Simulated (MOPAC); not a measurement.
**C3H10OSi2 (SMILES C=C[SiH](C)O[SiH3]): PM6-D3H4X**

What is the vertical ionisation energy of C3H10OSi2 at PM6-D3H4X? 

The results are computed with MOPAC 23.2.5.

6 further runs of the same task are left out: 1 that didn't finish, 5 set aside as unsound or not needed.

## 1. Starting point

C3H10OSi2 has 16 atoms, charge 0, and is taken as a singlet. As SMILES, `C=C[SiH](C)O[SiH3]`. The shape was relaxed beforehand at PM6-D3H4X. This is one conformer, not always the lowest.

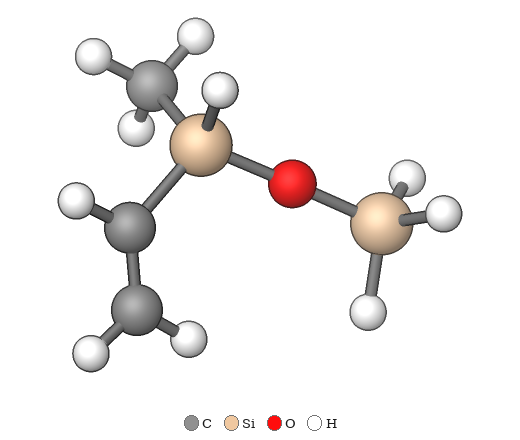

The structure, seen from a chosen angle (carbon grey, silicon light orange, oxygen red, hydrogen white).

## 2. The harmonic vibrations at PM6-D3H4X

Contents of calc.mop:

```
PM6-D3H4X THERMO(298,398,100) FORCE AUX(PRECISION=6) THREADS=1
C3H10OSi2 frequencies

C     -0.905388 +1     2.277303 +1     0.241415 +1
C     -0.692258 +1     1.503501 +1    -0.821229 +1
Si     0.095838 +1    -0.162749 +1    -0.887485 +1
C     -1.168821 +1    -1.455424 +1    -1.266873 +1
O      0.889657 +1    -0.525541 +1     0.527373 +1
Si     1.631881 +1    -0.891388 +1     1.959538 +1
H     -0.621347 +1     1.985280 +1     1.254936 +1
H     -1.380889 +1     3.257568 +1     0.165180 +1
H     -0.998091 +1     1.840669 +1    -1.829452 +1
H      1.125325 +1    -0.141045 +1    -1.911143 +1
H     -1.971078 +1    -1.458442 +1    -0.490491 +1
H     -1.616855 +1    -1.221081 +1    -2.265922 +1
H     -0.683959 +1    -2.461745 +1    -1.299539 +1
H      3.066601 +1    -0.629093 +1     1.813452 +1
H      1.050685 +1    -0.040313 +1     3.002370 +1
H      1.388172 +1    -2.307523 +1     2.249653 +1
```

The run is started by

```bash
$ mopac calc.mop
```

calc.out, cut to the lines that bear on the results:

```text
MOPAC v23.2.5
PM6-D3H4X CALCULATION RESULTS
[...]
           Empirical Formula: C3 H10 O Si2  =    16 atoms
      MOLECULAR POINT GROUP   :   C1
[...]
 DIPOLE           X         Y         Z       TOTAL
 POINT-CHG.     0.269     0.116    -0.322     0.435
 HYBRID        -0.235    -0.682     0.996     1.230
 SUM            0.034    -0.566     0.674     0.881
          GRADIENT NORM =   0.11165
[...]
          ZERO POINT ENERGY      68.710 KCAL/MOL
[...]
 FREQUENCY            52.42         C  1 -- C  2         +21.1% (776.4%)      0.0%
[...]
 FREQUENCY            66.95         Si 6 -- H 16         +31.7% (613.2%)      0.0%
[...]
 FREQUENCY          2679.45         C  2 -- H  9         +35.9% ( 62.0%)     99.6%
[...]
 FREQUENCY          2705.95         C  2 -- H  9         +59.2% ( 78.3%)     99.9%
[...]
 FREQUENCY          2807.61         C  1 -- H  7         +49.6% ( 69.2%)     96.3%
[...]
 FREQUENCY          2814.45         C  4 -- H 11         +35.6% ( 56.3%)     98.4%
[...]
   TEMP. (K)   PARTITION FUNCTION   H.O.F.    ENTHALPY  HEAT CAPACITY ENTROPY
                                   KCAL/MOL   CAL/MOLE    CAL/K/MOL  CAL/K/MOL
 298.00  VIB.     0.3074D+04                  4792.3313    29.8810    32.0401
         ROT.     0.4174D+06                   888.2803     2.9808    28.6986
         INT.     0.1283D+10                  5680.6116    32.8618    60.7387
         TRA.     0.1244D+28                  1480.4672     4.9680    40.2163
         TOT.                     -100.068    7161.0788    37.8298   100.9549
 298.00  VIB.     0.3074D+04                  4792.3313    29.8810    32.0401
         ROT.     0.4174D+06                   888.2803     2.9808    28.6986
[...]
           FORCE CONSTANT IN CARTESIAN COORDINATES (Millidynes/A)
    ATOM   CHEMICAL       X               Y               Z
   NUMBER   SYMBOL  FORCE CONSTANT  FORCE CONSTANT  FORCE CONSTANT
      1       C       16.213934        6.296058        2.085259
      2       C       16.148677        5.653781        1.690439
      3      Si        5.661426        6.464080        5.544594
      4       C        5.557841        5.609494        5.653807
      5       O        1.820935        4.261284        0.934097
      6      Si        4.948581        5.740966        4.640285
      7       H        1.875017        3.137304        0.356712
      8       H        1.825645        3.162538        0.341916
      9       H        1.594174        3.126160        0.335195
     10       H        1.382136        0.376414        1.585300
[...]
 * JOB ENDED NORMALLY *
[...]
```

It took 1.4 s on 1 thread of Arm Neoverse N1, shared host.

## 3. The doublet cation: the energy at PM6-D3H4X

Contents of input.mop:

```
disp charge=1 uhf 1scf pm6-d3h4x threads=1 aux(precision=6)
C3H10OSi2, PM6-D3H4X

C     -0.905388 +1     2.277303 +1     0.241415 +1
C     -0.692258 +1     1.503501 +1    -0.821229 +1
Si     0.095838 +1    -0.162749 +1    -0.887485 +1
C     -1.168821 +1    -1.455424 +1    -1.266873 +1
O      0.889657 +1    -0.525541 +1     0.527373 +1
Si     1.631881 +1    -0.891388 +1     1.959538 +1
H     -0.621347 +1     1.985280 +1     1.254936 +1
H     -1.380889 +1     3.257568 +1     0.165180 +1
H     -0.998091 +1     1.840669 +1    -1.829452 +1
H      1.125325 +1    -0.141045 +1    -1.911143 +1
H     -1.971078 +1    -1.458442 +1    -0.490491 +1
H     -1.616855 +1    -1.221081 +1    -2.265922 +1
H     -0.683959 +1    -2.461745 +1    -1.299539 +1
H      3.066601 +1    -0.629093 +1     1.813452 +1
H      1.050685 +1    -0.040313 +1     3.002370 +1
H      1.388172 +1    -2.307523 +1     2.249653 +1
```

The run is started by

```bash
$ mopac input.mop
```

input.out, cut to the lines that bear on the results:

```text
MOPAC v23.2.5
PM6-D3H4X CALCULATION RESULTS
[...]
           Empirical Formula: C3 H10 O Si2  =    16 atoms
      MOLECULAR POINT GROUP   :   C1
[...]
     SCF FIELD WAS ACHIEVED
[...]
                              SUM =        121.89629 KCAL/MOL = FINAL HEAT OF FORMATION
          TOTAL ENERGY            =       -933.77361 EV
          ELECTRONIC ENERGY       =      -3630.76191 EV
          CORE-CORE REPULSION     =       2696.98830 EV
          COSMO AREA              =        174.91 SQUARE ANGSTROMS
          COSMO VOLUME            =        177.63 CUBIC ANGSTROMS
          IONIZATION POTENTIAL    =         14.094967 EV
          ALPHA SOMO LUMO (EV)    =        -14.103 -5.236
          BETA  SOMO LUMO (EV)    =        -14.095 -9.160
          NO. OF ALPHA ELECTRONS  =         18
          NO. OF BETA  ELECTRONS  =         17
          MOLECULAR WEIGHT        =        118.2824         POINT GROUP:  C1
[...]
              NET ATOMIC CHARGES AND DIPOLE CONTRIBUTIONS
  ATOM NO.   TYPE          CHARGE      No. of ELECS.   s-Pop       p-Pop       d-Pop
    1          C          -0.161100        4.1611     1.14530     3.01580
    2          C          -0.199828        4.1998     1.17218     3.02764
    3         Si           0.800622        3.1994     1.07685     1.27999     0.84254
    4          C          -0.695726        4.6957     1.09685     3.59887
    5          O          -0.533016        6.5330     1.60449     4.92853
    6         Si           0.400713        3.5993     1.16450     1.64974     0.78505
    7          H           0.222136        0.7779     0.77786
    8          H           0.242030        0.7580     0.75797
    9          H           0.270676        0.7293     0.72932
   10          H           0.052302        0.9477     0.94770
   11          H           0.210362        0.7896     0.78964
   12          H           0.212855        0.7871     0.78714
[...]
 DIPOLE           X         Y         Z       TOTAL
 POINT-CHG.    -2.837     4.069    -3.190     5.897
 HYBRID        -1.340     0.494    -0.068     1.430
 SUM           -4.177     4.562    -3.259     6.991
[...]
                    (S**2)  =    0.777106
[...]
 * JOB ENDED NORMALLY *
[...]
```

Wall time 0.12 s (1 thread of Arm Neoverse N1, shared host).

## 4. Outcome

Level: PM6-D3H4X.

```
                                          quantity            value
               run 2, PM6-D3H4X: heat of formation  -100.1 kcal/mol
      run 2, PM6-D3H4X: lowest harmonic wavenumber          52 cm⁻¹
     run 2, PM6-D3H4X: highest harmonic wavenumber        2814 cm⁻¹
               run 2, PM6-D3H4X: zero-point energy     287.5 kJ/mol
                      doublet cation: total energy     -34.31555 Eh
        doublet cation: HOMO energy (over α and β)        -14.10 eV
        doublet cation: LUMO energy (over α and β)         -9.16 eV
                 doublet cation: dispersion energy     -8.12 kJ/mol
                 doublet cation: heat of formation   121.9 kcal/mol
                              doublet cation: ⟨S²⟩            0.777
vertical ionisation energy (to the doublet cation)         9.625 eV
```

What this shows: Removing an electron at fixed nuclei costs 9.63 eV (222 kcal/mol). All 42 modes (run 2, PM6-D3H4X) are real, so the shape is a minimum at this level.
